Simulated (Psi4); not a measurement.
**C2N2 (bisisocyanide), step by step**

Aim: a geometry optimisation (TPSS-D3(BJ)/6-31G**), then vibrational wavenumbers of C2N2 (bisisocyanide). 

The results are computed with Psi4 1.11.

**1. The system as given**

C2N2 has 4 atoms, charge 0, and is taken as a singlet. As SMILES, `[C-]#[N+][N+]#[C-]`. The coordinates come from a GFN2-xTB (4 decimals) relaxation. The run starts from this shape.

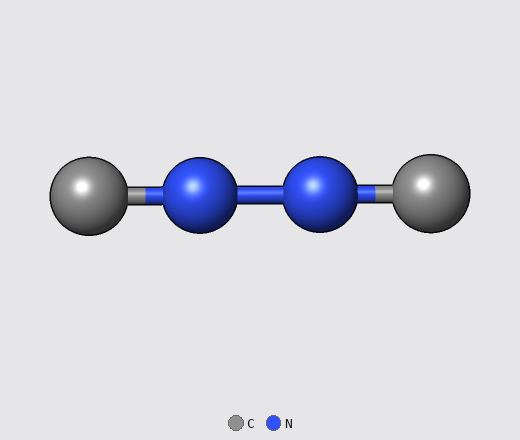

The structure, seen from a chosen angle (carbon grey, nitrogen blue).

**2. A geometry optimisation at TPSS-D3(BJ)/6-31G(d,p) (density fitting, Cartesian functions) (run 1)**

c2n2.sdf reads:

```

     RDKit          3D

  4  3  0  0  0  0  0  0  0  0999 V2000
   -0.6098    1.6741    0.2645 C   0  0  0  0  0  0  0  0  0  0  0  0
   -0.2144    0.5886    0.0929 N   0  0  0  0  0  0  0  0  0  0  0  0
    0.2142   -0.5887   -0.0930 N   0  0  0  0  0  0  0  0  0  0  0  0
    0.6100   -1.6740   -0.2644 C   0  0  0  0  0  0  0  0  0  0  0  0
  2  1  3  0
  3  2  1  0
  4  3  3  0
M  CHG  4   1  -1   2   1   3   1   4  -1
M  END
$$$$
```

c2n2.py reads:

```python
import psi4
from rdkit import Chem

psi4.set_memory('1600 MB')
psi4.set_num_threads(1)
psi4.set_output_file('c2n2.out', False)

rd = Chem.SDMolSupplier('c2n2.sdf', removeHs=False, sanitize=False)[0]
xyz = rd.GetConformer().GetPositions()
atoms = '\n'.join(f'{a.GetSymbol()} {x:.4f} {y:.4f} {z:.4f}' for a, (x, y, z) in zip(rd.GetAtoms(), xyz))
m = psi4.geometry('0 1\n' + atoms + '\nsymmetry c1')

psi4.set_options({
    'basis': '6-31G**',
    'geom_maxiter': 60,
})

result, w = psi4.optimize("tpss-d3bj", molecule=m, return_wfn=True)
print('E =', round(result, 9))
m.save_xyz_file('final.xyz', False)
for k, v in sorted(psi4.core.scalar_variables().items()):
    print(f'{k:45s} {v:18.10f}')
```

On the command line:

```
$ python c2n2.py
```

c2n2.out:

```text
Psi4 1.11 release

gradient() will perform analytic gradient computation.

   => Loading Basis Set <=

    Name: 6-31G**
    Role: ORBITAL
    Keyword: BASIS

   => TPSS-D3(BJ): Empirical Dispersion <=

        s6 =       1.000000
        s8 =       1.943500
        a1 =       0.453500
        a2 =       4.475200

         ---------------------------------------------------------
                                   SCF
                              RKS Reference
                        1 Threads,   1525 MiB Core
         ---------------------------------------------------------

  ==> Geometry <==

    Molecular point group: c1
    Full point group: C1

    Geometry (in Angstrom), charge = 0, multiplicity = 1:

       Center              X                  Y                   Z               Mass
    ------------   -----------------  -----------------  -----------------  -----------------
         C            0.000009629577     0.000142813113     1.801230861999    12.000000000000
         N            0.000009629577     0.000142813113     0.633284814443    14.003074004430
         N           -0.000214664090    -0.000054977178    -0.633321663738    14.003074004430
         C            0.000229629879    -0.000245310870    -1.801187861715    12.000000000000

  Running in c1 symmetry.

  Rotational constants: A = 12630778.08281  B =      0.18921  C =      0.18921 [cm^-1]
  Rotational constants: A = 378661200789.68848  B =   5672.23151  C =   5672.23144 [MHz]
  Nuclear repulsion =   82.078954897871682

  Charge       = 0
  Multiplicity = 1
  Electrons    = 26
  Nalpha       = 13
  Nbeta        = 13

  ==> Algorithm <==

  SCF Algorithm Type is DF.
  DIIS enabled.
  MOM disabled.
  Fractional occupation disabled.
  Guess Type is SAD.
  Energy threshold   = 1.00e-08
  Density threshold  = 1.00e-08
  Integral threshold = 1.00e-12

  ==> Primary Basis <==

  Basis Set: 6-31G**
    Blend: 6-31G**
    Number of shells: 24
    Number of basis functions: 60
    Number of Cartesian functions: 60
    Spherical Harmonics?: false
    Max angular momentum: 2

  ==> DFT Potential <==

   => LibXC <=

    Version 7.1.2

   => Composite Functional: TPSS-D3BJ2B <=

    TPSS Meta-GGA XC Functional

    Deriv               =              1
    GGA                 =           TRUE
    Meta                =           TRUE

    Exchange Hybrid     =          FALSE
    MP2 Hybrid          =          FALSE

   => Exchange Functionals <=

    1.0000   XC_MGGA_X_TPSS

   => Correlation Functionals <=

    1.0000   XC_MGGA_C_TPSS

   => LibXC Density Thresholds  <==

    XC_MGGA_C_TPSS:  1.00E-15
    XC_MGGA_X_TPSS:  1.00E-15

   => Molecular Quadrature <=

    Radial Scheme          =       TREUTLER
    Pruning Scheme         =           NONE
    Nuclear Scheme         =       TREUTLER

    Blocking Scheme        =         OCTREE
    BS radius alpha        =              1
    Pruning alpha          =              1
    Radial Points          =             75
    Spherical Points       =            302
    Total Points           =          84050
    Total Blocks           =            695
    Max Points             =            256
    Max Functions          =             59
    Weights Tolerance      =       1.00E-15

   => Loading Basis Set <=

    Name: (6-31G** AUX)
    Role: JKFIT
    Keyword: DF_BASIS_SCF

  ==> Integral Setup <==

  DFHelper Memory: AOs need 0.010 GiB; user supplied 0.788 GiB.
  SCF_SUBTYPE=INCORE selected. In-core MEM_DF algorithm will be used.
  Using in-core AOs.

  ==> MemDFJK: Density-Fitted J/K Matrices <==

    J tasked:                   Yes
    K tasked:                    No
    wK tasked:                   No
    Memory [MiB]:               807
    Algorithm:                 Core
    Schwarz Cutoff:           1E-12
    Mask sparsity (%):       0.7222
    Fitting Condition:        1E-10

   => Auxiliary Basis Set <=

  Basis Set: (6-31G** AUX)
    Blend: CC-PVDZ-JKFIT
    Number of shells: 96
    Number of basis functions: 324
    Number of Cartesian functions: 324
    Spherical Harmonics?: false
    Max angular momentum: 3

  Cached 100.0% of DFT collocation blocks in 0.329 [GiB].

  Minimum eigenvalue in the overlap matrix is 1.5901380967E-03.
  Reciprocal condition number of the overlap matrix is 2.5439115695E-04.
    Using symmetric orthogonalization.

  ==> Pre-Iterations <==

  SCF Guess: Superposition of Atomic Densities via on-the-fly atomic UHF (no occupation information).

   -------------------------
    Irrep   Nso     Nmo
   -------------------------
     A         60      60
   -------------------------
    Total      60      60
   -------------------------

  ==> Iterations <==

                           Total Energy        Delta E     RMS |[F,P]|

   @DF-RKS iter SAD:  -185.23023750969580   -1.85230e+02   0.00000e+00
   @DF-RKS iter   1:  -185.47175429586201   -2.41517e-01   7.79218e-03 DIIS/ADIIS
   @DF-RKS iter   2:  -185.51546100921786   -4.37067e-02   6.13042e-03 DIIS/ADIIS
   @DF-RKS iter   3:  -185.54572081300782   -3.02598e-02   4.43212e-03 DIIS/ADIIS
   @DF-RKS iter   4:  -185.57702753726653   -3.13067e-02   1.91621e-04 DIIS/ADIIS
   @DF-RKS iter   5:  -185.57707942570917   -5.18884e-05   2.69167e-05 DIIS
   @DF-RKS iter   6:  -185.57708067560151   -1.24989e-06   3.44803e-06 DIIS
   @DF-RKS iter   7:  -185.57708067549092    1.10589e-10   3.04433e-06 DIIS
   @DF-RKS iter   8:  -185.57708069552558   -2.00347e-08   4.42507e-07 DIIS
   @DF-RKS iter   9:  -185.57708069574960   -2.24020e-10   2.30750e-07 DIIS
   @DF-RKS iter  10:  -185.57708069583691   -8.73115e-11   5.87996e-09 DIIS
  Energy and wave function converged.

  ==> Post-Iterations <==

[... 28 lines left out ...]
  @DF-RKS Final Energy:  -185.57708069583691
[... 4 lines left out ...]
    One-Electron Energy =                -411.2581130577720501
[... 1 line left out ...]
    DFT Exchange-Correlation Energy =     -24.5428435481280296
[... 1 line left out ...]
    VV10 Nonlocal Energy =                  0.0000000000000000
[... 15 lines left out ...]
 Dipole X            :         -0.0001206            0.0000006           -0.0001200
[... 1 line left out ...]
 Dipole Z            :          0.0001253            0.0000001            0.0001254
[... 122 lines left out ...]
	                                 ==> Convergence Check <==
[... 6 lines left out ...]
	   Step    Total Energy     Delta E     Max Force     RMS Force      Max Disp      RMS Disp   ~
[... 79 lines left out ...]
    Weights Tolerance      =       1.00E-15
[... 58 lines left out ...]
   @DF-RKS iter   0:  -185.53549087800997   -1.85535e+02   2.02099e-03
[... 1 line left out ...]
   @DF-RKS iter   2:  -185.54450051846663    3.27381e-02   4.79944e-03 DIIS/ADIIS
[... 1 line left out ...]
   @DF-RKS iter   4:  -185.58089102615148   -6.08183e-05   3.00598e-05 DIIS
[... 1 line left out ...]
   @DF-RKS iter   6:  -185.58089258026578   -1.41483e-09   1.10465e-06 DIIS
[... 1 line left out ...]
   @DF-RKS iter   8:  -185.58089258190159   -5.83782e-11   2.07753e-07 DIIS
[... 1 line left out ...]
  Energy and wave function converged.
[... 12 lines left out ...]
  @DF-RKS Final Energy:  -185.58089258200522
[... 4 lines left out ...]
    One-Electron Energy =                -408.4814270605128854
[... 1 line left out ...]
    DFT Exchange-Correlation Energy =     -24.4823391797766270
[... 1 line left out ...]
    VV10 Nonlocal Energy =                  0.0000000000000000
[... 15 lines left out ...]
 Dipole X            :         -0.0000519            0.0000003           -0.0000516
[... 1 line left out ...]
 Dipole Z            :          0.0000198            0.0000000            0.0000198
[... 91 lines left out ...]
	                                 ==> Convergence Check <==
[... 6 lines left out ...]
	   Step    Total Energy     Delta E     Max Force     RMS Force      Max Disp      RMS Disp
[... 68 lines left out ...]
    Weights Tolerance      =       1.00E-15
[... 27 lines left out ...]
   @DF-RKS iter   0:  -185.57388394084617   -1.85574e+02   3.16156e-04
[... 1 line left out ...]
   @DF-RKS iter   2:  -185.58017065462784    7.18781e-04   7.11217e-04 DIIS/ADIIS
[... 1 line left out ...]
   @DF-RKS iter   4:  -185.58097179192109   -6.62155e-07   4.44213e-06 DIIS
[... 1 line left out ...]
   @DF-RKS iter   6:  -185.58097182670969   -8.06892e-11   1.24190e-07 DIIS
[... 1 line left out ...]
   @DF-RKS iter   8:  -185.58097182673478   -1.98952e-13   2.97926e-08 DIIS
[... 1 line left out ...]
  Energy and wave function converged.
[... 12 lines left out ...]
  @DF-RKS Final Energy:  -185.58097182673669
[... 4 lines left out ...]
    One-Electron Energy =                -408.0794916907463517
[... 1 line left out ...]
    DFT Exchange-Correlation Energy =     -24.4734846944541964
[... 1 line left out ...]
    VV10 Nonlocal Energy =                  0.0000000000000000
[... 15 lines left out ...]
 Dipole X            :         -0.0000375            0.0000002           -0.0000373
[... 1 line left out ...]
 Dipole Z            :          0.0000039            0.0000000            0.0000039
[... 91 lines left out ...]
	                                 ==> Convergence Check <==
[... 6 lines left out ...]
	   Step    Total Energy     Delta E     Max Force     RMS Force      Max Disp      RMS Disp
[... 68 lines left out ...]
    Weights Tolerance      =       1.00E-15
[... 21 lines left out ...]
   @DF-RKS iter   0:  -185.58029254497060   -1.85580e+02   3.75874e-05
[... 1 line left out ...]
   @DF-RKS iter   2:  -185.58096682673354    5.27475e-06   6.10852e-05 DIIS
[... 1 line left out ...]
   @DF-RKS iter   4:  -185.58097274711847   -9.68987e-09   4.52755e-07 DIIS
[... 1 line left out ...]
   @DF-RKS iter   6:  -185.58097274748462   -1.30740e-12   2.19151e-08 DIIS
[... 1 line left out ...]
  Energy and wave function converged.
[... 17 lines left out ...]
    Virtual:

      14A     -0.097780    15A     -0.097780    16A      0.024825
      17A      0.024825    18A      0.063469    19A      0.266716
      20A      0.293639    21A      0.439455    22A      0.485826
[... 12 lines of this table left out ...]
      59A      4.156381    60A      5.011747

    Final Occupation by Irrep:
              A
    DOCC [    13 ]
    NA   [    13 ]
    NB   [    13 ]

  @DF-RKS Final Energy:  -185.58097274748536

   => Energetics <=

    Nuclear Repulsion Energy =             80.4056690913157865
    One-Electron Energy =                -408.0457634436235139
    Two-Electron Energy =                 166.5350844379467503
    DFT Exchange-Correlation Energy =     -24.4726737149814326
    Empirical Dispersion Energy =          -0.0032891181429294
    VV10 Nonlocal Energy =                  0.0000000000000000
    Total Energy =                       -185.5809727474853617

Computation Completed

Properties will be evaluated at   0.000000,   0.000000,   0.000000 [a0]

Properties computed using the SCF density matrix

 Multipole Moments:

 ------------------------------------------------------------------------------------
     Multipole            Electronic (a.u.)      Nuclear  (a.u.)        Total (a.u.)
 ------------------------------------------------------------------------------------

 L = 1.  Multiply by 2.5417464519 to convert [e a0] to [Debye]
 Dipole X            :         -0.0000316            0.0000002           -0.0000314
 Dipole Y            :          0.0000388           -0.0000002            0.0000386
 Dipole Z            :          0.0000021            0.0000000            0.0000021
 Magnitude           :                                                    0.0000498

 ------------------------------------------------------------------------------------

	total time  =          4 seconds =       0.07 minutes

         ------------------------------------------------------------
                                   SCF GRAD
         ------------------------------------------------------------

  ==> Geometry <==

    Molecular point group: c1
    Full point group: C1

    Geometry (in Angstrom), charge = 0, multiplicity = 1:

       Center              X                  Y                   Z               Mass
    ------------   -----------------  -----------------  -----------------  -----------------
         C            0.000054774400     0.000054470970     1.839843684084    12.000000000000
         N            0.000054774400     0.000054470970     0.640147445042    14.003074004430
         N           -0.000123415200     0.000029704726    -0.640147694832    14.003074004430
         C            0.000025324117    -0.000152697512    -1.839843392598    12.000000000000

  Nuclear repulsion =   80.405669091315787

   => Molecular Quadrature <=

    Radial Scheme          =       TREUTLER
    Pruning Scheme         =           NONE
    Nuclear Scheme         =       TREUTLER

    Blocking Scheme        =         OCTREE
    BS radius alpha        =              1
    Pruning alpha          =              1
    Radial Points          =             75
    Spherical Points       =            302
    Total Points           =          84074
    Total Blocks           =            685
    Max Points             =            255
    Max Functions          =             59
    Weights Tolerance      =       1.00E-15

  -Total Gradient:
     Atom            X                  Y                   Z
    ------   -----------------  -----------------  -----------------
       1       -0.000002047565    -0.000000685092    -0.000113680716
       2        0.000008419782    -0.000001085646     0.000200868272
       3       -0.000011118748     0.000004395418    -0.000201542050
       4        0.000004705403    -0.000002574244     0.000114354532

	total time  =          1 seconds =       0.02 minutes

    			-----------------------------------------

    			 OPTKING 3.0: for geometry optimizations

    			        with contributions from

    			-----------------------------------------

	                            ===> Fragment 1 <==

	 Z (Atomic Numbers)          Masses                          Geom
	       6.000000            12.000000          0.00010351  0.00010294  3.47680068
	       7.000000            14.003074          0.00010351  0.00010294  1.20970335
	       7.000000            14.003074         -0.00023322  0.00005613 -1.20970382
	       6.000000            12.000000          0.00004786 -0.00028856 -3.47680013

	 - Coordinate -           - BOHR/RAD -       - ANG/DEG -
	 R(1,2)           =         2.267097           1.199696
	 R(2,3)           =         2.419407           1.280295
	 R(3,4)           =         2.267096           1.199696
	 L(1,2,3)         =         3.141452         179.991949
	 l(1,2,3)         =         3.141593         180.000000
	 L(2,3,4)         =         3.141298         179.983114
	 l(2,3,4)         =         3.141593         180.000000

	        --- Internal Coordinate Step in ANG or DEG, aJ/ANG or AJ/DEG ---
	-------------------------------------------------------------------------------
	           Coordinate      Previous         Force          Change          New
	           ----------      --------        ------          ------        ------
	               R(1,2)       1.19970        0.00094        0.00006       1.19975
	               R(2,3)       1.28030       -0.00072       -0.00006       1.28023
	               R(3,4)       1.19970        0.00094        0.00006       1.19975
	             L(1,2,3)     179.99195        0.00000        0.00115     179.99310
	             l(1,2,3)     180.00000        0.00000        0.00021     180.00021
	             L(2,3,4)     179.98311        0.00000        0.00294     179.98605
	             l(2,3,4)     180.00000       -0.00000       -0.00010     179.99990
	-------------------------------------------------------------------------------

	                                 ==> Convergence Check <==

	Measures of convergence in internal coordinates in au.

	Criteria marked as inactive (o), active & met (*), and active & unmet ( ).

	----------------------------------------------------------------------------------------------
	   Step    Total Energy     Delta E     Max Force     RMS Force      Max Disp      RMS Disp
	----------------------------------------------------------------------------------------------
	  Convergence Criteria     1.00e-06 *    3.00e-04 *             o    1.20e-03 *             o
	----------------------------------------------------------------------------------------------
	     4    -185.58097275   -9.21e-07 *    1.14e-04 *    6.95e-05 o    1.17e-04 *    7.57e-05 o  ~
	----------------------------------------------------------------------------------------------

Next Geometry in Ang
	Fragment 1 (Ang)

	    C   0.0000512827   0.0000625928   1.8398697603
	    N   0.0000504377   0.0000485673   0.6401165132
	    N  -0.0001037447   0.0000170016  -0.6401166081
	    C   0.0000134820  -0.0001422125  -1.8398696238

    Final optimized geometry and variables:
    Molecular point group: c1
    Full point group: C1

    Geometry (in Angstrom), charge = 0, multiplicity = 1:

    C            0.000054774400     0.000054470970     1.839843684084
    N            0.000054774400     0.000054470970     0.640147445042
    N           -0.000123415200     0.000029704726    -0.640147694832
    C            0.000025324117    -0.000152697512    -1.839843392598

[set-up sections that repeat, and orbital energies of the middle runs, are left out above]
```

Standard output:

```text
Optimizer: Optimization complete!
E = -185.580972747
CURRENT ENERGY                                   -185.5809727475
CURRENT REFERENCE ENERGY                         -185.5809727475
DD SOLVATION ENERGY                                 0.0000000000
DFT FUNCTIONAL TOTAL ENERGY                      -185.5776836293
DFT TOTAL ENERGY                                 -185.5809727475
DFT VV10 ENERGY                                     0.0000000000
DFT XC ENERGY                                     -24.4726737150
DISPERSION CORRECTION ENERGY                       -0.0032891181
GRID ELECTRONS ALPHA                               13.0000000722
GRID ELECTRONS BETA                                13.0000000722
GRID ELECTRONS TOTAL                               26.0000001445
NUCLEAR REPULSION ENERGY                           80.4056690913
ONE-ELECTRON ENERGY                              -408.0457634436
OPTIMIZATION ITERATIONS                             4.0000000000
PCM POLARIZATION ENERGY                             0.0000000000
PE ENERGY                                           0.0000000000
SCF ITERATION ENERGY                             -185.5809727475
SCF ITERATIONS                                      7.0000000000
SCF TOTAL ENERGY                                 -185.5809727475
TPSS-D3(BJ) DISPERSION CORRECTION ENERGY           -0.0032891181
TWO-ELECTRON ENERGY                               166.5350844379
XC GRID RADIAL POINTS                              75.0000000000
XC GRID SPHERICAL POINTS                          302.0000000000
XC GRID TOTAL POINTS                            84074.0000000000
```

Wall time 28 s (1 thread of Intel Xeon at 2.80GHz (Skylake/Cascade Lake), shared host); peak memory 0.61 GiB.

Step by step:

```
step  energy from the first frame kept (eV)  largest force (eV/Å)
   0                                 0.0000                3.2482
   1                                -0.1037                0.4454
   2                                -0.1059                0.0532
   3                                -0.1059                0.0104
```

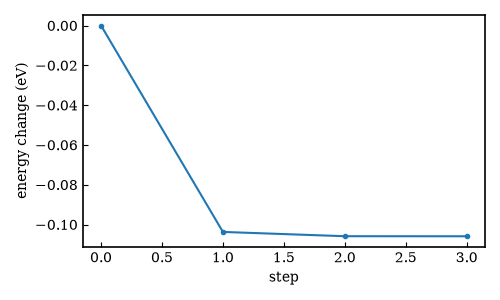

Energy along the run.

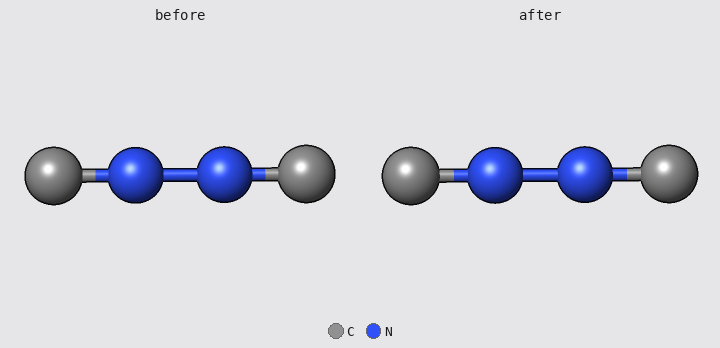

Before and after, at one scale.

After the run. Bond lengths: C1–N2 1.200 Å, N2–N3 1.280 Å, N3–C4 1.200 Å. Angles: C1–N2–N3 180.0°, N2–N3–C4 180.0°.

(Continued in part 2 of 2.)
